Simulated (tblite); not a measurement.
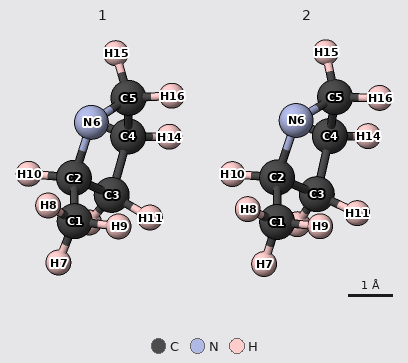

Two geometries of C5H10N (multiplicity 2), drawn at one scale. One is the start of a relaxation, the other its converged end. A ball-and-stick model, seen from a free direction.

These are results of GFN2-xTB geometry optimisation, gas phase in tblite, not measurements. 

Which of the two is the end point?

Answer. Structure 1 is the relaxed one. The largest move after the best rigid fit is that of an H atom, 0.18 Å. Largest moves by element: H 0.18 Å, C 0.08 Å, N 0.06 Å. Among the contacts that change: C–N 1.473 → 1.416 Å, C–C 1.512 → 1.545 Å, C–H 1.114 → 1.091 Å, C–C 1.521 → 1.527 Å. Among the angles between lasting bonds that change: N–C–H 113.3° → 109.7°, C–C–H 111.1° → 114.0°, C–C–H 111.9° → 109.2°. Over 46 geometry steps the energy falls by 4.12 kcal/mol.

Timing: the GFN2-xTB geometry optimisation behind this (16 atoms in its input) took 0.33 s of wall time on one thread of Intel Xeon Platinum 8488C, with a peak memory of 0.18 GiB. The host was shared, so the time is rough.
